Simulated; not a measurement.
## H-type MoS2 bilayer (3R stacking) in a perpendicular field

Aim: how the H-type MoS2 bilayer (3R stacking) screens a field along its normal, and what the field does to its bands. A positive field points along +c.

Method: plane-wave DFT, PBEsol-D3(BJ), built-in PAW, in the first sound run; inputs show where later runs differ.

### 1. Set-up

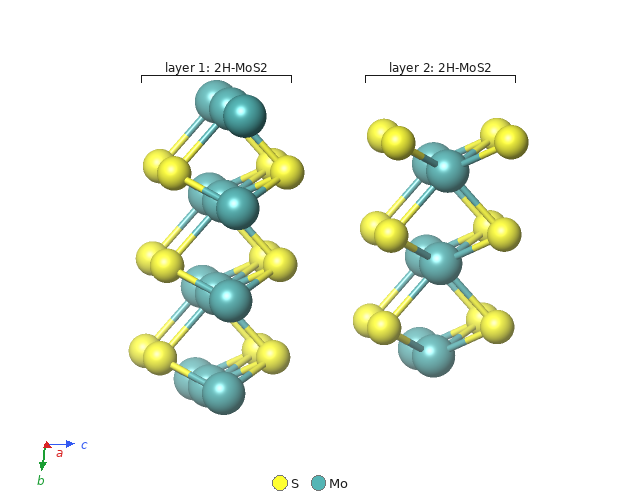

The cell as given, from the side, with the c axis across the page (sulfur yellow, molybdenum teal). 2×3×1 cells are drawn. Bonds to atoms that aren't drawn are left out. Some periodic images of atoms are drawn too.

The cell holds 6 atoms: 4 S and 2 Mo. Cell: a = 3.180 Å, b = 3.180 Å, c = 27.525 Å, α = 90.0°, β = 90.0°, γ = 120.0°. Regions: layer 1: 2H-MoS2, 3 atoms (2 S and 1 Mo); layer 2: 2H-MoS2, 3 atoms (2 S and 1 Mo). Vacuum lies along c.

### 2. Relaxation

The starting cell is a guess, so the in-plane lattice and the atoms are relaxed first, with the slab cut off from its images along the normal. The program lengthens the vector along the normal by itself, so c and the volume that it reports differ from the typed ones.

input.yaml reads:

```yaml
crystal:
  lattice:
    - [3.18, 0.0, 0.0]
    - [-1.59, 2.753960784, 0.0]
    - [0.0, 0.0, 27.525195476]
  atoms:
    - { symbol: S, position: [0.3333333333, 0.6666666667, 0.3269731548] }
    - { symbol: Mo, position: [0.0, 0.0, 0.3862388145] }
    - { symbol: S, position: [0.3333333333, 0.6666666667, 0.4455044742] }
    - { symbol: S, position: [0.6666666667, 0.3333333333, 0.5544955258] }
    - { symbol: Mo, position: [0.3333333333, 0.6666666667, 0.6137611855] }
    - { symbol: S, position: [0.6666666667, 0.3333333333, 0.6730268452] }
  periodic: [true, true, false]
kpoints:
  mp_grid: { grid: [12, 12, 1] }
hamiltonian:
  xc: pbesol
  dispersion: d3bj
scf:
  occupations: { method: fermi_dirac, width: 0.05 }
  convergence: { dr2_threshold: 1.0e-09 }
relax:
  f_tol: 0.004
  max_steps: 90
  cell: {}
output:
  write_potential: true
  write_density: true
  volumetric_format: npy
```

On the command line:

```console
dft run input.yaml --threads 4 --pin off --max-ram 6144MiB --backend cpu --events-out ev --progress --plain --runs-dir out
```

Numbers of over 12 decimals in the logs are rounded to 6 here.

Output:

```text
Warning: crystal.periodic: the lattice vector that does not repeat stood 0.000° off the slab's normal, 27.525 Å along it as the deck builds it. The run solves the slab on a vector along the normal, 42.850 Å long, with every atom where it was (on the deck's vector they left 18.00 Å outside them, and the widest stretch free of ions among them is 3.00 Å). A fractional position that the run reports is one of the run's ce [...]
Warning: relax.cell: scf.convergence.dr2_threshold = 1e-9 eV is looser than the 1.57383960337e-10 eV advised for a relaxation that steers and ends on the stress (1e-10 eV for each atom of the cell: 6, times the square of relax.cell.stress_2d_tol = 0.05 N/m over 19.5 Å (the atoms' height at the walk's start and 5 Å past either face), 2.561e-2 GPa, over a crystal's default 0.05). What an SCF threshold leaves in a stress goes as its square root, and in the free energy as the threshold itself, and one threshold admits the most on a small cell: [figures from the program's tests cut] Set scf.convergence.dr2_threshold to 1.57383960337e-10 eV or tighter. [rest of the remark cut]
crystal.periodic: the lattice vector that does not repeat stood 0.000° off the slab's normal, 27.525 Å along it as the deck builds it. The run solves the slab on a vector along the normal, 42.850 Å long, with every atom where it was (on the deck's vector they left 18.00 Å outside them, and the widest stretch free of ions among them is 3.00 Å). A fractional position that the run reports is one of the run's cell, which [...]
Engine: dft, aarch64-unknown-linux-gnu
Pseudopotentials: kind: paw
Pseudopotential: S, paw, valence charge 6, recommended cutoff 420 eV (normal), S.paw
Pseudopotential: Mo, paw, valence charge 14, recommended cutoff 420 eV (normal), Mo.paw
Functional definition: PBEsol
  exchange = pbesol_x
  correlation = pbesol_c
Crystal: 6 atoms, lattice volume = 375.266 Å³
Basis set: ecut = 420 eV, 7367 PW (Γ), exchange–correlation on 48×48×576 points (8 copies of the dense FFT grid, shifted against one another)
Bands: 32, of which v1, the nominal top of the filled ones, is band 26 counted from 1 (25 counted from 0)
Symmetry: 6 space group operations
Space group: P3m1 (ITA 156), of the structure as read, at distance tolerance 7.2e-5 Å
k-points: 19 of 144 (time reversal used)
Non-local potential: S, projectors of the file, l = 0: 2, l = 1: 2, l = 2: 2
Non-local potential: Mo, projectors of the file, l = 0: 3, l = 1: 2, l = 2: 2, l = 3: 1
PAW form: soft (Blöchl's): semilocal exchange-correlation on the pseudo side does not see the compensation charge
PAW frozen core: S, regenerated for the run's functional, and the local potential with it (the file was generated under x = pbe(κ = 0.804, μ = 0.219515), c = pbe(β = 0.066725))
PAW frozen core: Mo, regenerated for the run's functional, and the local potential with it (the file was generated under x = pbe(κ = 0.804, μ = 0.219515), c = pbe(β = 0.066725))
PAW one-centre angular grid: S, 110 points (default); XC on 64 Gauss nodes
PAW one-centre angular grid: Mo, 590 points (default); XC on 64 Gauss nodes
Initial density: superposition of atomic densities (neutral atoms: chi_scale 0, normalization atom), corrected by the library's trained network
Initial wavefunctions: pseudopotential atomic-orbital guess
Functional: x = pbesol(κ = 0.804, μ = 0.123457), c = pbesol(β = 0.046)
SCF iter   1: F=—  HF=-13341.787583 eV  |F-HF|=—  |Δ(HF+E_count)|=         —  Δρ=3.71e-3  dr2=1.15e-1  ethr=1.77e-3  ⟨swp⟩=14.4  Hψ=4756  notcnv=0
preconditioner: auto → Resta (q_TF=auto, 1.963 Å⁻¹)  ε∞=3.4  [insulator: Δε(μ)=1.245 eV  Ē_g=7.434 eV  σ=0.050 eV  W_gap=1.00  n_scr=26 (ndim 8)  ℏωp=11.5 eV  f_vac=0.692  D(μ)=0.00/eV (n_scr^D=0)  ε∞_Penn≈3.4  vacuum switching on, ρ_ref=4.0e-3 e/Å³]
SCF iter   2: F=—  HF=-13341.795430 eV  |F-HF|=—  |Δ(HF+E_count)|=   7.85e-3  Δρ=2.63e-3  dr2=1.23e-1  ethr=2.21e-4  ⟨swp⟩=4.5  Hψ=1432  notcnv=0  defer=1
SCF iter   3: F=—  HF=-13341.786110 eV  |F-HF|=—  |Δ(HF+E_count)|=   9.32e-3  Δρ=1.51e-3  dr2=5.19e-3  ethr=2.21e-4  ⟨swp⟩=2.8  Hψ=1023  notcnv=0  defer=1
SCF iter   4: F=—  HF=-13341.788769 eV  |F-HF|=—  |Δ(HF+E_count)|=   2.66e-3  Δρ=5.03e-4  dr2=1.73e-3  ethr=9.99e-6  ⟨swp⟩=3.6  Hψ=1481  notcnv=0  defer=1
SCF iter   5: F=—  HF=-13341.788651 eV  |F-HF|=—  |Δ(HF+E_count)|=   1.18e-4  Δρ=1.88e-4  dr2=1.00e-4  ethr=3.33e-6  ⟨swp⟩=2.7  Hψ=960  notcnv=0  defer=1
SCF iter   6: F=—  HF=-13341.788690 eV  |F-HF|=—  |Δ(HF+E_count)|=   3.81e-5  Δρ=7.13e-5  dr2=4.08e-5  ethr=1.92e-7  ⟨swp⟩=3.1  Hψ=1384  notcnv=0  defer=1
SCF iter   7: F=—  HF=-13341.788542 eV  |F-HF|=—  |Δ(HF+E_count)|=   1.47e-4  Δρ=2.72e-5  dr2=4.58e-6  ethr=7.85e-8  ⟨swp⟩=2.6  Hψ=996  notcnv=0  defer=1
SCF iter   8: F=—  HF=-13341.788532 eV  |F-HF|=—  |Δ(HF+E_count)|=   1.09e-5  Δρ=9.21e-6  dr2=9.72e-7  ethr=8.81e-9  ⟨swp⟩=3.2  Hψ=1342  notcnv=0  defer=1
SCF iter   9: F=—  HF=-13341.788532 eV  |F-HF|=—  |Δ(HF+E_count)|=   7.94e-8  Δρ=7.86e-6  dr2=1.36e-6  ethr=1.87e-9  ⟨swp⟩=2.9  Hψ=1049  notcnv=0  defer=1
SCF iter  10: F=—  HF=-13341.788532 eV  |F-HF|=—  |Δ(HF+E_count)|=   1.13e-7  Δρ=1.84e-6  dr2=3.68e-8  ethr=1.87e-9  ⟨swp⟩=2.6  Hψ=924  notcnv=0  defer=1
SCF iter  11: F=—  HF=-13341.788532 eV  |F-HF|=—  |Δ(HF+E_count)|=   4.83e-9  Δρ=6.22e-7  dr2=3.00e-9  ethr=7.09e-11  ⟨swp⟩=3.1  Hψ=1239  notcnv=0  defer=1
SCF iter  12: F=—  HF=-13341.788532 eV  |F-HF|=—  |Δ(HF+E_count)|=   2.81e-9  Δρ=8.46e-7  dr2=7.91e-9  ethr=1.92e-12  ⟨swp⟩=12.9  Hψ=5380  notcnv=0
SCF iter  13: F=-13341.788532 eV  HF=-13341.788532 eV  |F-HF|=2.91e-11  |Δ(HF+E_count)|=  5.82e-10  Δρ=1.86e-7  dr2=1.62e-10  ethr=1.92e-12  ⟨swp⟩=9.1  Hψ=4557  notcnv=0
SCF 1 converged in 13 iterations: F = -13341.788532 eV  dr2 = 1.62e-10
  greatest PAW one-centre occupation: 0.999 electrons in one spin orbital (limit 2), on the Mo atom at site 4 (counted from 0), in its partial waves of l = 0
relax step   1: F+E_penalty+E_count = -13341.78853157 eV  Δ(F+E_penalty+E_count) = +0.000e0 eV  max|allowed force component| = 1.560e0 eV/Å  Δτ_max = 0.0000 Å  P = -12.871 N/m  Ω = 375.266 Å³  fix = [c, alpha, beta]  reactions: c -0.000 N/m  (13 SCF iters, accepted)
Crystal: 6 atoms, lattice volume = 360.750 Å³
Basis set: ecut = 420 eV, 7031 PW (Γ), exchange–correlation on 48×48×576 points (8 copies of the dense FFT grid, shifted against one another)
Initial density: handed on by an earlier stage of this run
Initial wavefunctions: those handed on with the density
iter 1 solved again at ethr=5.57e-4 eV; its pass at ethr=3.10e-3 eV (dr2=2.90e-1 eV) is discarded
[...]
SCF iter   7: F=—  HF=-13342.189912 eV  |F-HF|=—  |Δ(HF+E_count)|=   8.61e-5  Δρ=7.65e-5  dr2=1.25e-4  ethr=1.90e-7  ⟨swp⟩=3.8  Hψ=1551  notcnv=0  defer=4
SCF iter   8: F=—  HF=-13342.189910 eV  |F-HF|=—  |Δ(HF+E_count)|=   1.73e-6  Δρ=7.67e-5  dr2=2.81e-5  ethr=1.90e-7  ⟨swp⟩=2.5  Hψ=839  notcnv=0  defer=4
SCF iter   9: F=—  HF=-13342.189901 eV  |F-HF|=—  |Δ(HF+E_count)|=   9.06e-6  Δρ=1.35e-5  dr2=8.35e-7  ethr=5.40e-8  ⟨swp⟩=3.1  Hψ=1188  notcnv=0  defer=4
SCF iter  10: F=—  HF=-13342.189878 eV  |F-HF|=—  |Δ(HF+E_count)|=   2.35e-5  Δρ=9.53e-6  dr2=9.06e-7  ethr=1.61e-9  ⟨swp⟩=3.7  Hψ=1507  notcnv=0  defer=4
SCF iter  11: F=—  HF=-13342.189878 eV  |F-HF|=—  |Δ(HF+E_count)|=   1.02e-7  Δρ=3.08e-6  dr2=1.04e-7  ethr=1.61e-9  ⟨swp⟩=2.7  Hψ=939  notcnv=0  defer=4
SCF iter  12: F=—  HF=-13342.189878 eV  |F-HF|=—  |Δ(HF+E_count)|=  6.48e-10  Δρ=1.16e-6  dr2=1.50e-8  ethr=2.00e-10  ⟨swp⟩=3.3  Hψ=1259  notcnv=0  defer=4
SCF iter  13: F=—  HF=-13342.189878 eV  |F-HF|=—  |Δ(HF+E_count)|=  8.55e-10  Δρ=4.55e-7  dr2=4.63e-9  ethr=2.89e-11  ⟨swp⟩=3.2  Hψ=1102  notcnv=0  defer=4
SCF iter  14: F=-13342.189878 eV  HF=-13342.189878 eV  |F-HF|=1.47e-10  |Δ(HF+E_count)|=  2.26e-10  Δρ=2.26e-7  dr2=5.65e-10  ethr=1.92e-12  ⟨swp⟩=10.5  Hψ=5568  notcnv=0
SCF 3 converged in 14 iterations: F = -13342.189878 eV  dr2 = 5.65e-10
relax step   3: F+E_penalty+E_count = -13342.18987763 eV  Δ(F+E_penalty+E_count) = -6.325e-2 eV  max|allowed force component| = 2.552e-1 eV/Å  Δτ_max = 0.1921 Å  P = +1.023 N/m  Ω = 356.776 Å³  energy of the carried Pulay correction = +3.927e-4 eV  fix = [c, alpha, beta]  reactions: c +0.000 N/m  (14 SCF iters, accepted)
[...]
relax step   4: F+E_penalty+E_count = -13342.19886747 eV  Δ(F+E_penalty+E_count) = -8.990e-3 eV  max|allowed force component| = 1.071e-2 eV/Å  Δτ_max = 0.0160 Å  P = +0.373 N/m  Ω = 359.671 Å³  energy of the carried Pulay correction = +3.299e-4 eV  fix = [c, alpha, beta]  reactions: c +0.000 N/m  (11 SCF iters, accepted)
[...]
relax step   5: F+E_penalty+E_count = -13342.19909448 eV  Δ(F+E_penalty+E_count) = -2.270e-4 eV  max|allowed force component| = 5.907e-3 eV/Å  Δτ_max = 0.0108 Å  P = -0.031 N/m  Ω = 360.316 Å³  energy of the carried Pulay correction = +3.160e-4 eV  fix = [c, alpha, beta]  reactions: c -0.000 N/m  (11 SCF iters, accepted)
[...]
relax step   6: F+E_penalty+E_count = -13342.19911506 eV  Δ(F+E_penalty+E_count) = -2.058e-5 eV  max|allowed force component| = 5.126e-4 eV/Å  Δτ_max = 0.0035 Å  P = -0.001 N/m  Ω = 360.314 Å³  energy of the carried Pulay correction = +3.160e-4 eV  fix = [c, alpha, beta]  reactions: c -0.000 N/m  (9 SCF iters, accepted)
Initial wavefunctions: pseudopotential atomic-orbital guess (no wavefunctions were taken with the density)
iter 1 solved again at ethr=1.13e-7 eV; its pass at ethr=3.10e-3 eV (dr2=5.90e-5 eV) is discarded
SCF iter   1: F=—  HF=-13342.198887 eV  |F-HF|=—  |Δ(HF+E_count)|=         —  Δρ=2.30e-5  dr2=2.62e-7  ethr=1.13e-7  ⟨swp⟩=6.6  Hψ=8296  notcnv=0
preconditioner: auto → Resta (q_TF=auto, 1.976 Å⁻¹)  ε∞=3.2  [insulator: Δε(μ)=0.993 eV  Ē_g=7.956 eV  σ=0.050 eV  W_gap=1.00  n_scr=26 (ndim 8)  ℏωp=11.7 eV  f_vac=0.706  D(μ)=0.00/eV (n_scr^D=0)  ε∞_Penn≈3.2  vacuum switching on, ρ_ref=4.6e-3 e/Å³]
SCF iter   2: F=—  HF=-13342.198777 eV  |F-HF|=—  |Δ(HF+E_count)|=   1.10e-4  Δρ=1.13e-5  dr2=5.68e-8  ethr=5.05e-10  ⟨swp⟩=3.9  Hψ=1719  notcnv=0
SCF iter   3: F=—  HF=-13342.198777 eV  |F-HF|=—  |Δ(HF+E_count)|=   4.67e-8  Δρ=1.38e-6  dr2=1.33e-8  ethr=1.09e-10  ⟨swp⟩=2.9  Hψ=1279  notcnv=0
SCF iter   4: F=—  HF=-13342.198777 eV  |F-HF|=—  |Δ(HF+E_count)|=  2.22e-10  Δρ=7.09e-7  dr2=1.04e-8  ethr=2.55e-11  ⟨swp⟩=3.5  Hψ=1130  notcnv=0
SCF iter   5: F=—  HF=-13342.198777 eV  |F-HF|=—  |Δ(HF+E_count)|=  6.35e-10  Δρ=3.41e-7  dr2=2.09e-9  ethr=2.00e-11  ⟨swp⟩=1.6  Hψ=659  notcnv=0
SCF iter   6: F=-13342.198777 eV  HF=-13342.198777 eV  |F-HF|=2.75e-10  |Δ(HF+E_count)|=  4.73e-11  Δρ=1.59e-7  dr2=2.43e-10  ethr=1.92e-12  ⟨swp⟩=14.9  Hψ=5421  notcnv=0
SCF 7 converged in 6 iterations: F = -13342.198777 eV  dr2 = 2.43e-10
relax step   7: F+E_penalty+E_count = -13342.19877719 eV  Δ(F+E_penalty+E_count) = +3.379e-4 eV  max|allowed force component| = 5.053e-4 eV/Å  Δτ_max = 0.0000 Å  P = +0.001 N/m  Ω = 360.314 Å³  fix = [c, alpha, beta]  reactions: c +0.000 N/m  stress off target by 6.16e-4 N/m on what of the cell is left free  SCF on the basis re-selected at this cell (its energy is not comparable with the rows above)  (6 SCF iters)
basis re-selected at this cell: Δ(F+E_penalty+E_count) = +3.379e-4 eV, ΔP = +0.002 N/m vs the last step (what re-selecting the basis moved, of the pressure what is left beyond the Pulay correction that the steps carried, after the strain that the cell walked since its last selection, with what the two solves' SCF thresholds leave and, on support functions, any second-order correction that the steps lacked; it is no m [...]
SCF converged after 6 iterations
Free energy (F): -13342.198777 eV
Harris-Foulkes:  -13342.198777 eV  (|F-HF|=2.75e-10)
Internal energy: -13342.198775 eV  (E = F + TS)
E sigma→0 (E₀):  -13342.198776 eV
Entropy (-TS):   -0.000002 eV (-0.000 meV/atom)
Fermi energy:    -4.774456 eV
--- Per-component energies (eV) ---
  E_band       = -1154.561817
  E_kinetic    = 1316.546412
  E_local      = -209965.606014  (includes V_loc(G=0)·N_el)
  E_nonlocal   = 403.137215
  E_hartree    = 104106.133188
  E_xc         = -752.911879
  E_vxc        = -811.190130  (∫ρ·V_xc dr)
  E_paw        = -8624.022247  (= ΣΔE_a)
  E_vpaw       = -309.715043  (= ΣTr[D̂ρ^β])
  E_aug_tail   = 0.000066  (compensation charges beyond the density's cutoff)
  E_ewald      = 100175.799023
  E_disp       = -1.940933  (pairwise vdW)
  E_core_change = 0.666396  (= ΣΔE_core)
  E_smearing   = -0.000002  (= −TS)
  E_closure    = 0.000000  (closes the sum)
  Σ components = -13342.198777   (vs F -13342.198777, Δ=0.00e0)
--- Forces (eV/Å), atoms counted from 1 ---
  atom   1  S      0.00000000    -0.00000000    -0.00003177
  atom   2  Mo    -0.00000000    -0.00000000     0.00050578
  atom   3  S      0.00000000    -0.00000000     0.00001886
  atom   4  S      0.00000000    -0.00000000    -0.00023570
  atom   5  Mo     0.00000000    -0.00000000     0.00003143
  atom   6  S      0.00000000    -0.00000000    -0.00028570
  max |Σ_I F_I| component: 2.90e-6 eV/Å
--- 2D stress c σ (N/m, compression-positive) ---
        0.000616       0.000000       0.000000
        0.000000       0.000616      -0.000000
        0.000000      -0.000000       0.000000
  P = ½ c Tr σ = 0.0006 N/m
--- Band table (eV; the first three rows and the last of 19) ---
  k-point 0: bands = [... 22 lower, -7.3252, -7.1943, -6.3160, -5.2208, -3.1083, -3.1083, -2.9710, -2.9710, ... 2 higher]
  k-point 1: bands = [... 22 lower, -7.2712, -6.8394, -6.3204, -5.4180, -3.2081, -3.1258, -3.0508, -3.0439, ... 2 higher]
  k-point 2: bands = [... 22 lower, -7.2860, -6.7878, -6.4471, -6.0016, -3.6694, -3.4005, -3.3116, -3.2270, ... 2 higher]
  k-point 18: bands = [... 22 lower, -8.2938, -8.0269, -6.0085, -5.8764, -4.1064, -4.0038, -3.0632, -3.0044, ... 2 higher]
  the weakly bound empty levels are not read free of the cell's end (no_gap_told)
--- Relaxed structure (6 steps of the walk, 6 accepted, 1 SCFs on fresh bases) ---
  F+E_penalty+E_count = -13342.19877719 eV   max|allowed force component| = 5.053e-4 eV/Å   (the final SCF, on the basis selected at the relaxed cell)
  cell:  # Å, volume = 360.3136 Å³
    - [3.116001, 0, 0]
    - [-1.558001, 2.698536, 0]
    - [0, 0, 42.850391]
  atoms:
    - { symbol: S, position: [0.333333, 0.666667, 0.216903] }
    - { symbol: Mo, position: [-1.8731149317869076e-17, -3.1133979324152492e-18, 0.253407] }
    - { symbol: S, position: [0.333333, 0.666667, 0.289804] }
    - { symbol: S, position: [0.666667, 0.333333, 0.352529] }
    - { symbol: Mo, position: [0.333333, 0.666667, 0.388978] }
    - { symbol: S, position: [0.666667, 0.333333, 0.425446] }
```

Wall time 61 s (4 threads of Arm Neoverse V1, shared host); peak memory 0.72 GiB.

Step by step:

| step | energy less that of the first step (eV) | largest force component (eV/Å) | volume (Å³) |
| --- | --- | --- | --- |
| 1 | 0.0000 | 1.5601 | 375.27 |
| 2 | -0.3381 | 0.7768 | 360.75 |
| 3 | -0.4013 | 0.2552 | 356.78 |
| 4 | -0.4103 | 0.0107 | 359.67 |
| 5 | -0.4106 | 0.0059 | 360.32 |
| 6 | -0.4106 | 0.0005 | 360.31 |
| 7* | -0.4102 | 0.0005 | 360.31 |

Relaxation steps marked * repeat the geometry before them on a plane-wave basis chosen anew for their cell, so energy and pressure can jump there.

The run keeps the 6 symmetry operations that it works with, so distortions that break them were not tested.

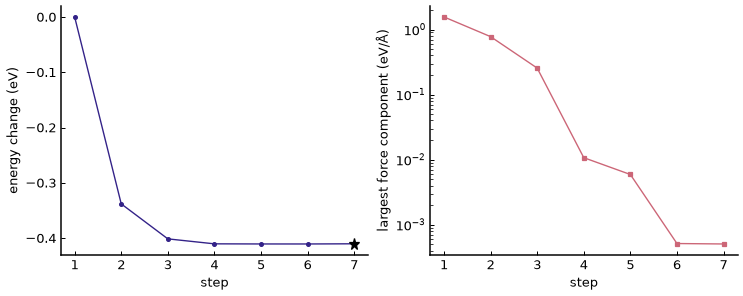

Energy and largest force along the relaxation. Stars mark steps on a basis chosen anew.

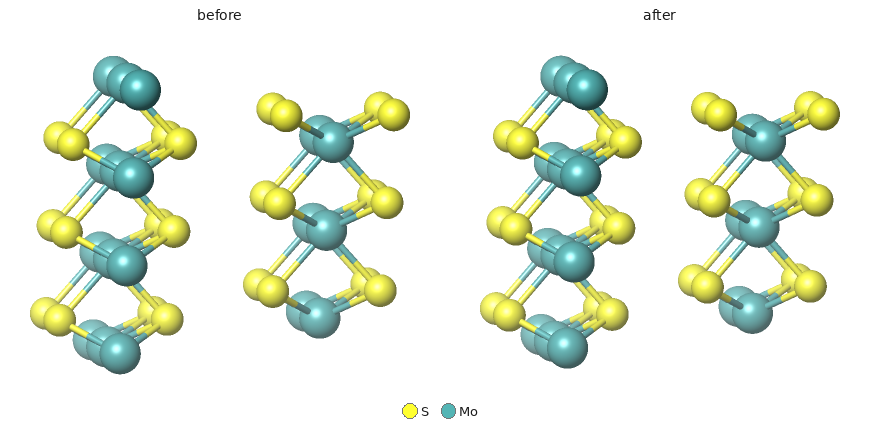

Before and after, at one scale. Bonds to atoms that aren't drawn are left out.

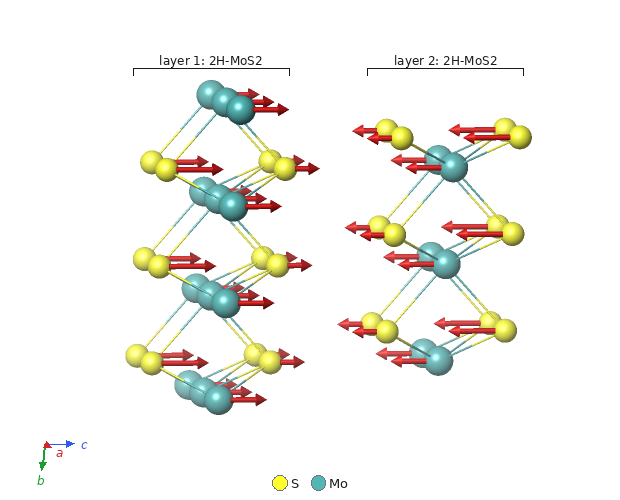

Displacements in the relaxation, exaggerated, measured against the changing cell; the longest in the cell stands for 0.29 Å. Bonds to atoms that aren't drawn are left out. 2×3×1 cells are drawn. Some periodic images of atoms are drawn too.

| cell as run | before | after | change |
| --- | --- | --- | --- |
| a (Å) | 3.180 | 3.116 | -2.0 % |
| b (Å) | 3.180 | 3.116 | -2.0 % |

The atoms that moved most (Å, along periodic axes as changes of fractional coordinates times the final cell, across vacuum about the mean position):

| atom | dx | dy | dz | length |
| --- | --- | --- | --- | --- |
| S6 | 0.000 | 0.000 | -0.295 | 0.295 |
| S1 | 0.000 | 0.000 | 0.294 | 0.294 |
| Mo2 | 0.000 | 0.000 | 0.227 | 0.227 |
| Mo5 | 0.000 | 0.000 | -0.226 | 0.226 |
| S4 | 0.000 | 0.000 | -0.157 | 0.157 |
| S3 | 0.000 | 0.000 | 0.156 | 0.156 |

The relaxed structure:

```xyz
6
Lattice="3.1160 0.0000 0.0000 -1.5580 2.6985 0.0000 0.0000 0.0000 42.8504" Properties=species:S:1:pos:R:3
S     0.0000    1.7990    9.2944
Mo    0.0000    0.0000   10.8586
S     0.0000    1.7990   12.4182
S     1.5580    0.8995   15.1060
Mo    0.0000    1.7990   16.6679
S     1.5580    0.8995   18.2305
```

The lattice constant a goes from 3.180 to 3.116 Å.

(Part 1 of 4 ends here.)

[Logs are printed without paths, hosts, clocks, repeated set-up lines and the standing remarks that a program may print on its own settings, such as how far it seeks lower states.]

[Hosts, paths, dates, database ids (printed as entryN), source tags and the programs' standing remarks are cut or masked in the printed files.]

[Maps of the electrostatic potential energy from the program leave out the sawtooth potential of an applied field or a dipole correction, so their vacuum need not be flat; planar profiles and work functions include it.]
